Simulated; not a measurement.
# Li2O (111) on Al(111): work function and capacitance

How does Li2O (111) on Al(111) act as a gate dielectric or work-function layer?

Method: plane-wave DFT, PBE-D3(BJ), built-in PAW.

### Step 1. The starting structure

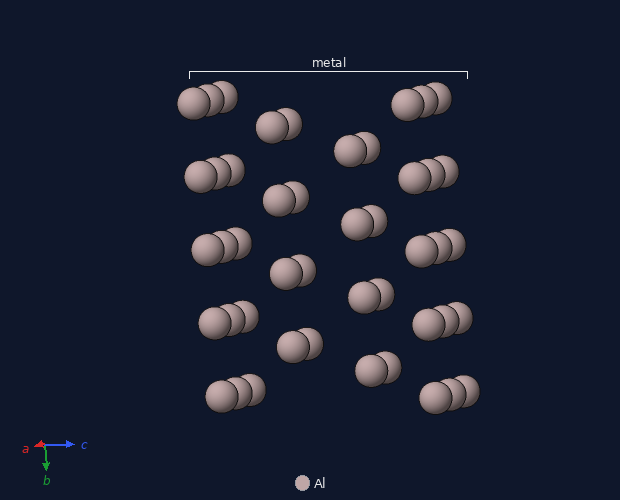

Start, viewed from the side, with the c axis across the page; aluminium light grey. 1×2×1 cells are drawn. Some periodic images of atoms are drawn too.

The cell holds 16 atoms: 16 Al. Its edges and angles: a = 5.658 Å, b = 5.658 Å, c = 25.083 Å, α = 90.0°, β = 90.0°, γ = 120.0°. Vacuum lies along c.

### Step 2. The bare metal

The metal alone, strained to the film's lattice, gives the work function from which the change is counted. The dipole correction removes the false field that a one-sided slab makes across the periodic vacuum, so each face gets a flat vacuum level of its own.

Contents of input.yaml:

```yaml
crystal:
  lattice:
    - [5.6583213099, 0.0, 0.0]
    - [-2.8291606562, 4.9002499864, 0.0]
    - [0.0, 0.0, 25.0833969984]
  atoms:
    - { symbol: Al, position: [0.0, 0.0, 0.358803076] }
    - { symbol: Al, position: [0.0, 0.5, 0.358803076] }
    - { symbol: Al, position: [0.5, 0.0, 0.358803076] }
    - { symbol: Al, position: [0.5, 0.5, 0.358803076] }
    - { symbol: Al, position: [0.33333333, 0.16666667, 0.4529343587] }
    - { symbol: Al, position: [0.33333333, 0.66666667, 0.4529343587] }
    - { symbol: Al, position: [0.83333333, 0.16666667, 0.4529343587] }
    - { symbol: Al, position: [0.83333333, 0.66666667, 0.4529343587] }
    - { symbol: Al, position: [0.16666667, 0.33333333, 0.5470656413] }
    - { symbol: Al, position: [0.16666667, 0.83333333, 0.5470656413] }
    - { symbol: Al, position: [0.66666667, 0.33333333, 0.5470656413] }
    - { symbol: Al, position: [0.66666667, 0.83333333, 0.5470656413] }
    - { symbol: Al, position: [0.0, 0.0, 0.641196924] }
    - { symbol: Al, position: [0.0, 0.5, 0.641196924] }
    - { symbol: Al, position: [0.5, 0.0, 0.641196924] }
    - { symbol: Al, position: [0.5, 0.5, 0.641196924] }
kpoints:
  mp_grid: { grid: [6, 6, 1] }
hamiltonian:
  xc: pbe
  dispersion: d3bj
scf:
  occupations: { method: fermi_dirac, width: 0.1 }
  convergence: { dr2_threshold: 1.0e-09 }
efield:
  axis: 3
  dipole_correction: true
  ramp_position: 0.97
  ramp_width: 0.06
relax:
  f_tol: 0.005
  max_steps: 90
  constraints: [{ sites: [0, 1, 2, 3, 4, 5, 6, 7] }]
output:
  write_potential: true
  write_density: true
  volumetric_format: npy
```

Launch:

```sh
> dft run input.yaml --threads 4 --pin off --max-ram 8192MiB --backend cpu --events-out ev --progress --plain --runs-dir out
```

Numbers of over 12 decimals in the logs are rounded to 6 here.

Output:

```text
Engine: dft, x86_64-unknown-linux-gnu
Pseudopotentials: kind: paw
Pseudopotential: Al, paw, valence charge 3, recommended cutoff 420 eV (normal), Al.paw
Functional definition: PBE
  parameter kappa = 0.804
  parameter beta = 0.066725
  exchange = pbe_x(kappa = kappa, mu = beta*pi^2/3)
  correlation = pbe_c(beta = beta)
Crystal: 16 atoms, lattice volume = 695.492 Å³
Basis set: ecut = 420 eV, 13619 PW (Γ), exchange–correlation on 80×80×360 points (8 copies of the dense FFT grid, shifted against one another)
Bands: 40, of which v1, the nominal top of the filled ones, is band 24 counted from 1 (23 counted from 0)
Symmetry: 24 space group operations
k-points: 7 of 36 (time reversal used)
Non-local potential: Al, projectors of the file, l = 0: 2, l = 1: 2, l = 2: 1
PAW form: soft (Blöchl's): semilocal exchange-correlation on the pseudo side does not see the compensation charge
PAW one-centre angular grid: Al, 110 points (default); XC on 64 Gauss nodes
Initial density: superposition of atomic densities (neutral atoms: chi_scale 0, normalization atom), corrected by the library's trained network
Initial wavefunctions: pseudopotential atomic-orbital guess
Functional: x = pbe(κ = 0.804, μ = 0.219515), c = pbe(β = 0.066725)
SCF iter   1: F=—  HF=-8601.326789 eV  |F-HF|=—  |Δ(HF+E_count)|=         —  Δρ=1.50e-3  dr2=2.23e-1  ethr=1.77e-3  p=0.000 e·Å  D=3.72e-14 V/Å  ΔV_dip=-0.00 eV  dr2_dipole=5.94e-7  V_vac-E_F(+/−)=4.00/4.00 eV  ⟨swp⟩=10.9  Hψ=1726  notcnv=0  defer=1
efield: sawtooth ramp at fractional position 0.9700 (set: `efield.ramp_position`, or a place that a band, a saddle search or an elastic batch's reference lends), width 0.0600; the density the first Hamiltonian is built on has a dipole p = 0.000 e·Å; the dipole correction subtracts the counter field D = 3.72e-14 V/Å, which shifts the + side's vacuum level by -0.00 eV against the − side's; the planar-averaged density in the ramp window peaks in size at 8.1e-6 e/Å³
preconditioner: auto → LDOS  [metal: Δε(μ)=0.049 eV  Ē_g=6.272 eV  σ=0.100 eV  W_gap=0.12  n_scr=66 (ndim 8)  ℏωp=9.8 eV  f_vac=0.517  D(μ)=7.59/eV (n_scr^D=40)  β→1.0]
SCF iter   2: F=—  HF=-8601.311012 eV  |F-HF|=—  |Δ(HF+E_count)|=   1.58e-2  Δρ=4.31e-4  dr2=2.14e-3  ethr=4.65e-4  p=-0.000 e·Å  D=-1.73e-5 V/Å  ΔV_dip=0.00 eV  dr2_dipole=4.42e-7  V_vac-E_F(+/−)=4.09/4.09 eV  ⟨swp⟩=2.6  Hψ=363  notcnv=0  defer=1
SCF iter   3: F=—  HF=-8601.311695 eV  |F-HF|=—  |Δ(HF+E_count)|=   6.83e-4  Δρ=1.30e-4  dr2=3.96e-4  ethr=4.45e-6  p=-0.000 e·Å  D=-5.68e-6 V/Å  ΔV_dip=0.00 eV  dr2_dipole=5.66e-9  V_vac-E_F(+/−)=4.09/4.09 eV  ⟨swp⟩=3.1  Hψ=587  notcnv=0  defer=1
SCF iter   4: F=—  HF=-8601.311719 eV  |F-HF|=—  |Δ(HF+E_count)|=   2.44e-5  Δρ=2.97e-5  dr2=2.18e-5  ethr=8.25e-7  p=-0.000 e·Å  D=-2.76e-6 V/Å  ΔV_dip=0.00 eV  dr2_dipole=1.22e-9  V_vac-E_F(+/−)=4.10/4.10 eV  ⟨swp⟩=3.0  Hψ=480  notcnv=0  defer=1
SCF iter   5: F=—  HF=-8601.311452 eV  |F-HF|=—  |Δ(HF+E_count)|=   2.67e-4  Δρ=7.97e-6  dr2=5.72e-7  ethr=4.54e-8  p=-0.000 e·Å  D=-1.04e-6 V/Å  ΔV_dip=0.00 eV  dr2_dipole=7.40e-11  V_vac-E_F(+/−)=4.10/4.10 eV  ⟨swp⟩=2.1  Hψ=423  notcnv=0  defer=1
SCF iter   6: F=—  HF=-8601.311462 eV  |F-HF|=—  |Δ(HF+E_count)|=   1.01e-5  Δρ=2.06e-6  dr2=6.42e-8  ethr=1.19e-9  p=-0.000 e·Å  D=-3.96e-7 V/Å  ΔV_dip=0.00 eV  dr2_dipole=4.77e-12  V_vac-E_F(+/−)=4.10/4.10 eV  ⟨swp⟩=2.1  Hψ=466  notcnv=0  defer=1
SCF iter   7: F=—  HF=-8601.311462 eV  |F-HF|=—  |Δ(HF+E_count)|=   1.10e-7  Δρ=3.05e-7  dr2=2.17e-9  ethr=1.34e-10  p=-0.000 e·Å  D=-6.10e-8 V/Å  ΔV_dip=0.00 eV  dr2_dipole=1.44e-13  V_vac-E_F(+/−)=4.10/4.10 eV  ⟨swp⟩=2.3  Hψ=444  notcnv=0  defer=1
SCF iter   8: F=-8601.311462 eV  HF=-8601.311462 eV  |F-HF|=1.24e-10  |Δ(HF+E_count)|=   2.73e-9  Δρ=3.91e-8  dr2=4.35e-11  ethr=2.08e-12  p=-0.000 e·Å  D=-2.47e-8 V/Å  ΔV_dip=0.00 eV  dr2_dipole=5.48e-14  V_vac-E_F(+/−)=4.10/4.10 eV  ⟨swp⟩=9.3  Hψ=1670  notcnv=0
SCF 1 converged in 8 iterations: F = -8601.311462 eV  dr2 = 4.35e-11
  greatest PAW one-centre occupation: 0.461 electrons in one spin orbital (limit 2), on the Al atom at site 3 (counted from 0), in its partial waves of l = 0
relax step   1: F+E_penalty+E_count = -8601.31146242 eV  Δ(F+E_penalty+E_count) = +0.000e0 eV  max|allowed force component| = 1.409e-1 eV/Å  Δτ_max = 0.0000 Å  (8 SCF iters, accepted)
Initial density: handed on by an earlier stage of this run
Initial wavefunctions: those handed on with the density
iter 1 solved again at ethr=1.06e-3 eV; its pass at ethr=3.10e-3 eV (dr2=5.08e-1 eV) is discarded
SCF iter   1: F=—  HF=-8601.393453 eV  |F-HF|=—  |Δ(HF+E_count)|=         —  Δρ=2.64e-3  dr2=5.13e-1  ethr=1.06e-3  p=-0.000 e·Å  D=-2.62e-8 V/Å  ΔV_dip=0.00 eV  dr2_dipole=4.36e-2  V_vac-E_F(+/−)=4.11/4.11 eV  ⟨swp⟩=1.3  Hψ=1337  notcnv=0  defer=2
efield: sawtooth ramp at fractional position 0.9700 (set: `efield.ramp_position`, or a place that a band, a saddle search or an elastic batch's reference lends), width 0.0600; the density the first Hamiltonian is built on has a dipole p = -0.000 e·Å; the dipole correction subtracts the counter field D = -2.62e-8 V/Å, which shifts the + side's vacuum level by +0.00 eV against the − side's; the planar-averaged density in the ramp window peaks in size at 2.2e-7 e/Å³
preconditioner: auto → LDOS  [metal: Δε(μ)=0.003 eV  Ē_g=6.346 eV  σ=0.100 eV  W_gap=0.01  n_scr=66 (ndim 8)  ℏωp=9.8 eV  f_vac=0.522  D(μ)=8.03/eV (n_scr^D=40)  β→1.0]
SCF iter   2: F=—  HF=-8601.350606 eV  |F-HF|=—  |Δ(HF+E_count)|=   4.28e-2  Δρ=8.11e-4  dr2=2.02e-2  ethr=1.06e-3  p=0.001 e·Å  D=2.79e-4 V/Å  ΔV_dip=-0.01 eV  dr2_dipole=4.51e-3  V_vac-E_F(+/−)=4.05/4.06 eV  ⟨swp⟩=2.4  Hψ=301  notcnv=0  defer=2
SCF iter   3: F=—  HF=-8601.352005 eV  |F-HF|=—  |Δ(HF+E_count)|=   1.40e-3  Δρ=2.42e-4  dr2=1.47e-3  ethr=4.21e-5  p=-0.000 e·Å  D=-1.95e-5 V/Å  ΔV_dip=0.00 eV  dr2_dipole=1.71e-5  V_vac-E_F(+/−)=4.04/4.04 eV  ⟨swp⟩=2.1  Hψ=384  notcnv=0  defer=2
SCF iter   4: F=—  HF=-8601.351966 eV  |F-HF|=—  |Δ(HF+E_count)|=   3.83e-5  Δρ=5.37e-5  dr2=7.56e-5  ethr=3.07e-6  p=-0.000 e·Å  D=-4.44e-5 V/Å  ΔV_dip=0.00 eV  dr2_dipole=1.13e-6  V_vac-E_F(+/−)=4.05/4.04 eV  ⟨swp⟩=2.9  Hψ=482  notcnv=0  defer=2
SCF iter   5: F=—  HF=-8601.351752 eV  |F-HF|=—  |Δ(HF+E_count)|=   2.14e-4  Δρ=1.60e-5  dr2=2.17e-6  ethr=1.58e-7  p=-0.001 e·Å  D=-1.59e-4 V/Å  ΔV_dip=0.00 eV  dr2_dipole=2.42e-7  V_vac-E_F(+/−)=4.05/4.04 eV  ⟨swp⟩=2.3  Hψ=434  notcnv=0  defer=2
[...]
SCF iter   6: F=—  HF=-8601.354226 eV  |F-HF|=—  |Δ(HF+E_count)|=   6.06e-8  Δρ=4.82e-7  dr2=7.25e-9  ethr=3.04e-10  p=-0.001 e·Å  D=-2.98e-4 V/Å  ΔV_dip=0.01 eV  dr2_dipole=8.76e-10  V_vac-E_F(+/−)=4.06/4.05 eV  ⟨swp⟩=2.7  Hψ=412  notcnv=0  defer=2
SCF iter   7: F=-8601.354226 eV  HF=-8601.354226 eV  |F-HF|=2.66e-10  |Δ(HF+E_count)|=   8.86e-9  Δρ=1.08e-7  dr2=2.65e-10  ethr=2.08e-12  p=-0.001 e·Å  D=-2.98e-4 V/Å  ΔV_dip=0.01 eV  dr2_dipole=3.77e-12  V_vac-E_F(+/−)=4.06/4.05 eV  ⟨swp⟩=9.0  Hψ=1615  notcnv=0
SCF 3 converged in 7 iterations: F = -8601.354226 eV  dr2 = 2.65e-10
relax step   3: F+E_penalty+E_count = -8601.35422560 eV  Δ(F+E_penalty+E_count) = -2.460e-3 eV  max|allowed force component| = 7.814e-3 eV/Å  Δτ_max = 0.0194 Å  (7 SCF iters, accepted)
SCF iter   1: F=—  HF=-8601.354422 eV  |F-HF|=—  |Δ(HF+E_count)|=         —  Δρ=6.78e-5  dr2=2.69e-4  ethr=1.05e-5  p=-0.001 e·Å  D=-2.98e-4 V/Å  ΔV_dip=0.01 eV  dr2_dipole=3.70e-8  V_vac-E_F(+/−)=4.06/4.05 eV  ⟨swp⟩=2.0  Hψ=590  notcnv=0  defer=2
efield: sawtooth ramp at fractional position 0.9700 (set: `efield.ramp_position`, or a place that a band, a saddle search or an elastic batch's reference lends), width 0.0600; the density the first Hamiltonian is built on has a dipole p = -0.001 e·Å; the dipole correction subtracts the counter field D = -2.98e-4 V/Å, which shifts the + side's vacuum level by +0.01 eV against the − side's; the planar-averaged density in the ramp window peaks in size at 1.0e-7 e/Å³
preconditioner: auto → LDOS  [metal: Δε(μ)=0.091 eV  Ē_g=6.317 eV  σ=0.100 eV  W_gap=0.22  n_scr=66 (ndim 8)  ℏωp=9.8 eV  f_vac=0.522  D(μ)=7.59/eV (n_scr^D=40)  β→1.0]
SCF iter   2: F=—  HF=-8601.354386 eV  |F-HF|=—  |Δ(HF+E_count)|=   3.56e-5  Δρ=3.39e-5  dr2=2.77e-5  ethr=5.61e-7  p=-0.001 e·Å  D=-3.12e-4 V/Å  ΔV_dip=0.01 eV  dr2_dipole=1.52e-6  V_vac-E_F(+/−)=4.06/4.05 eV  ⟨swp⟩=2.6  Hψ=504  notcnv=0  defer=2
SCF iter   3: F=—  HF=-8601.354262 eV  |F-HF|=—  |Δ(HF+E_count)|=   1.24e-4  Δρ=7.15e-6  dr2=1.81e-6  ethr=5.76e-8  p=-0.001 e·Å  D=-2.75e-4 V/Å  ΔV_dip=0.01 eV  dr2_dipole=2.88e-8  V_vac-E_F(+/−)=4.06/4.05 eV  ⟨swp⟩=2.4  Hψ=414  notcnv=0  defer=2
SCF iter   4: F=—  HF=-8601.354273 eV  |F-HF|=—  |Δ(HF+E_count)|=   1.06e-5  Δρ=1.82e-6  dr2=1.12e-7  ethr=3.76e-9  p=-0.001 e·Å  D=-2.72e-4 V/Å  ΔV_dip=0.01 eV  dr2_dipole=1.02e-9  V_vac-E_F(+/−)=4.06/4.05 eV  ⟨swp⟩=2.7  Hψ=491  notcnv=0  defer=2
SCF iter   5: F=—  HF=-8601.354273 eV  |F-HF|=—  |Δ(HF+E_count)|=   3.30e-8  Δρ=5.09e-7  dr2=5.39e-9  ethr=2.33e-10  p=-0.001 e·Å  D=-2.71e-4 V/Å  ΔV_dip=0.01 eV  dr2_dipole=6.96e-11  V_vac-E_F(+/−)=4.06/4.05 eV  ⟨swp⟩=2.4  Hψ=413  notcnv=0  defer=2
SCF iter   6: F=-8601.354273 eV  HF=-8601.354273 eV  |F-HF|=4.91e-10  |Δ(HF+E_count)|=   1.18e-8  Δρ=1.32e-7  dr2=2.14e-10  ethr=2.08e-12  p=-0.001 e·Å  D=-2.70e-4 V/Å  ΔV_dip=0.01 eV  dr2_dipole=1.65e-11  V_vac-E_F(+/−)=4.06/4.05 eV  ⟨swp⟩=9.4  Hψ=1691  notcnv=0
SCF 4 converged in 6 iterations: F = -8601.354273 eV  dr2 = 2.14e-10
relax step   4: F+E_penalty+E_count = -8601.35427285 eV  Δ(F+E_penalty+E_count) = -4.725e-5 eV  max|allowed force component| = 8.911e-4 eV/Å  Δτ_max = 0.0042 Å  (6 SCF iters, accepted)
NSCF: frozen V_eff on 7 k-points
the search or the solves at the SCF's close seem to have found levels that the self-consistency loop had missed (the run counts 1). By its estimate they hold under 1e-12 electrons; where the run keeps them, the occupations were computed again with them
WARN: The input density's exchange-correlation potential varies sharply where the density is thin. Do not read a vacuum level from v_tot or v_xc, or from such a field of the output density. On a cell that repeats whose density bears no net charge and no dipole along the vacuum's axis use v_es (v_loc + v_h of the components); under efield.dipole_correction with no amplitude use v_es + v_field, which holds any external [...]
SCF converged after 6 iterations
Free energy (F): -8601.354273 eV
Harris-Foulkes:  -8601.354273 eV  (|F-HF|=4.91e-10)
Internal energy: -8601.105884 eV  (E = F + TS)
E sigma→0 (E₀):  -8601.230078 eV
Entropy (-TS):   -0.248389 eV (-15.524 meV/atom)
Fermi energy:    0.535111 eV
Dipole field:    D = -0.000267 V/Å  (p = -0.001026 e·Å, saw-weighted, corrected)
Work function:   Φ+ = 4.0573 eV   Φ− = 4.0506 eV
Levels:          The Fermi level and band energies are counted from a zero that moves with the ramp; work functions are not
--- Per-component energies (eV) ---
  E_band       = -177.115051
  E_kinetic    = 355.798513
  E_local      = -12422.345332  (includes V_loc(G=0)·N_el)
  E_nonlocal   = 167.450719
  E_hartree    = 6117.899049
  E_xc         = -629.690456
  E_vxc        = -455.044662  (∫ρ·V_xc dr)
  E_paw        = -7477.555366  (= ΣΔE_a)
  E_vpaw       = -58.771823  (= ΣTr[D̂ρ^β])
  E_aug_tail   = -0.000034  (compensation charges beyond the density's cutoff)
  E_efield     = 0.000000  (sawtooth field / dipole correction)
  E_vefield    = -0.000654  (∫n·V_field dr)
  E_ewald      = 5291.505591
  E_disp       = -4.168568  (pairwise vdW)
  E_smearing   = -0.248389  (= −TS)
  E_closure    = 0.000000  (closes the sum)
  Σ components = -8601.354273   (vs F -8601.354273, Δ=0.00e0)
--- Forces (eV/Å), atoms counted from 1 ---
  atom   1  Al     0.00000000    -0.00000000     0.09415657
  atom   2  Al     0.00000000    -0.00000000     0.09415657
  atom   3  Al     0.00000000    -0.00000000     0.09415657
  atom   4  Al     0.00000000    -0.00000000     0.09415657
  atom   5  Al    -0.00000000    -0.00000000    -0.09384169
  atom   6  Al    -0.00000000    -0.00000000    -0.09384169
  atom   7  Al    -0.00000000    -0.00000000    -0.09384169
  atom   8  Al    -0.00000000    -0.00000000    -0.09384169
  atom   9  Al    -0.00000000     0.00000000     0.00057468
  atom  10  Al    -0.00000000     0.00000000     0.00057468
  atom  11  Al    -0.00000000     0.00000000     0.00057468
  atom  12  Al    -0.00000000     0.00000000     0.00057468
  atom  13  Al    -0.00000000     0.00000000    -0.00089113
  atom  14  Al     0.00000000     0.00000000    -0.00089113
  atom  15  Al    -0.00000000     0.00000000    -0.00089113
  atom  16  Al     0.00000000     0.00000000    -0.00089113
  max |Σ_I F_I| component: 6.26e-6 eV/Å
--- Band table (eV; the first three rows and the last of 7) ---
  k-point 0: bands = [... 20 lower, -1.4146, -1.4146, -1.4146, -0.0212, 0.4971, 0.4971, 0.4971, 0.6443, ... 12 higher]
  k-point 1: bands = [... 20 lower, -0.8438, -0.6333, -0.6333, -0.1349, -0.1349, 0.1381, 0.4020, 1.0849, ... 12 higher]
  k-point 2: bands = [... 20 lower, -0.3876, -0.3876, 0.2077, 0.6097, 0.8320, 0.8320, 1.2537, 1.4799, ... 12 higher]
  k-point 6: bands = [... 20 lower, -1.0456, -0.1147, -0.1123, 1.0069, 1.7390, 1.7390, 1.7390, 2.5497, ... 12 higher]
--- Relaxed structure (4 steps of the walk, 4 accepted, 0 SCFs on fresh bases) ---
  F+E_penalty+E_count = -8601.35427285 eV   max|allowed force component| = 8.911e-4 eV/Å
  atoms:
    - { symbol: Al, position: [0.0, 0.0, 0.358803076] }
    - { symbol: Al, position: [5.551115123125783e-17, 0.5, 0.358803076] }
    - { symbol: Al, position: [0.5, 0.0, 0.358803076] }
    - { symbol: Al, position: [0.5, 0.500000, 0.358803076] }
    - { symbol: Al, position: [0.333333, 0.166667, 0.452934] }
    - { symbol: Al, position: [0.333333, 0.666667, 0.452934] }
    - { symbol: Al, position: [0.833333, 0.166667, 0.452934] }
    - { symbol: Al, position: [0.833333, 0.666667, 0.452934] }
    - { symbol: Al, position: [0.166667, 0.333333, 0.543680] }
    - { symbol: Al, position: [0.166667, 0.833333, 0.543680] }
    - { symbol: Al, position: [0.666667, 0.333333, 0.543680] }
    - { symbol: Al, position: [0.666667, 0.833333, 0.543680] }
    - { symbol: Al, position: [-2.706240274767316e-18, 0, 0.636435] }
    - { symbol: Al, position: [5.551115123125783e-17, 0.5, 0.636435] }
    - { symbol: Al, position: [0.5, 0.0, 0.636435] }
    - { symbol: Al, position: [0.5, 0.500000, 0.636435] }
```

The job ended after 52 s (4 threads of AMD EPYC (Zen 3), shared host; peak memory 0.98 GiB).

Relaxation path:

```csv
step,energy less that of the first step (eV),largest force component (eV/Å)
1,0.0000,0.1409
2,-0.0403,0.0734
3,-0.0428,0.0078
4,-0.0428,0.0009
```

The run keeps the 24 symmetry operations that it works with, so distortions that break them were not tested.

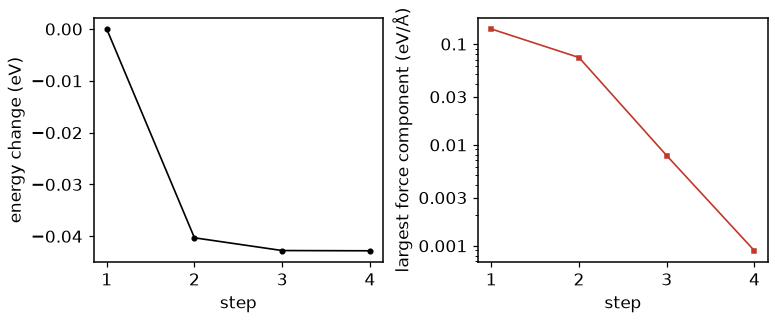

Energy and largest force along the relaxation.

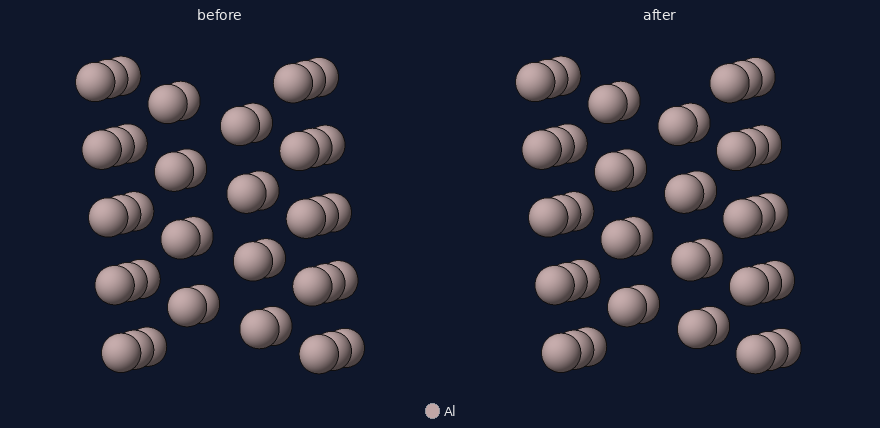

The structure before and after the relaxation, drawn at the same scale.

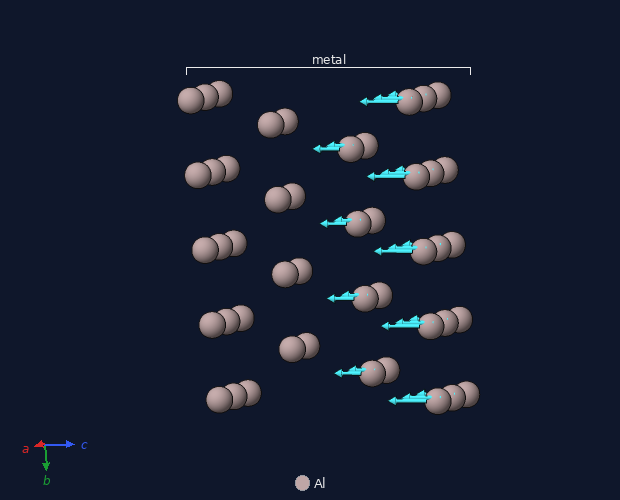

Displacements in the relaxation, exaggerated; the longest in the cell stands for 0.12 Å. 1×2×1 cells are drawn. Some periodic images of atoms are drawn too.

The atoms that moved most (Å):

```csv
atom,dx,dy,dz,length
Al13,0.000,0.000,-0.119,0.119
Al14,0.000,0.000,-0.119,0.119
Al15,0.000,0.000,-0.119,0.119
Al16,0.000,0.000,-0.119,0.119
Al9,0.000,0.000,-0.085,0.085
Al10,0.000,0.000,-0.085,0.085
Al11,0.000,0.000,-0.085,0.085
Al12,0.000,0.000,-0.085,0.085
```

Final coordinates:

```cif
data_structure
_symmetry_space_group_name_H-M 'P 1'
_symmetry_Int_Tables_number 1
_cell_length_a 5.6583
_cell_length_b 5.6583
_cell_length_c 25.0834
_cell_angle_alpha 90.000
_cell_angle_beta 90.000
_cell_angle_gamma 120.000
_cell_volume 695.49
loop_
_atom_site_label
_atom_site_type_symbol
_atom_site_fract_x
_atom_site_fract_y
_atom_site_fract_z
_atom_site_occupancy
Al1 Al 0.00000 0.00000 0.35880 1
Al2 Al 0.00000 0.50000 0.35880 1
Al3 Al 0.50000 0.00000 0.35880 1
Al4 Al 0.50000 0.50000 0.35880 1
Al5 Al 0.33333 0.16667 0.45293 1
Al6 Al 0.33333 0.66667 0.45293 1
Al7 Al 0.83333 0.16667 0.45293 1
Al8 Al 0.83333 0.66667 0.45293 1
Al9 Al 0.16667 0.33333 0.54368 1
Al10 Al 0.16667 0.83333 0.54368 1
Al11 Al 0.66667 0.33333 0.54368 1
Al12 Al 0.66667 0.83333 0.54368 1
Al13 Al 0.00000 0.00000 0.63643 1
Al14 Al 0.00000 0.50000 0.63643 1
Al15 Al 0.50000 0.00000 0.63643 1
Al16 Al 0.50000 0.50000 0.63643 1
```

This step gave:

| Item | Value |
| --- | --- |
| energy at zero smearing | -8601.2301 eV |
| work function, upper face | 4.057 eV |
| dipole along the normal | -0.001026 e·Å |

(Continued in part 2 of 7.)

[Logs are printed without paths, hosts, clocks, repeated set-up lines and the standing remarks that a program may print on its own settings, such as how far it seeks lower states.]

[Hosts, paths, dates, database ids (printed as entryN), source tags and the programs' standing remarks are cut or masked in the printed files.]

[Maps of the electrostatic potential energy from the program leave out the sawtooth potential of an applied field or a dipole correction, so their vacuum need not be flat; planar profiles and work functions include it.]
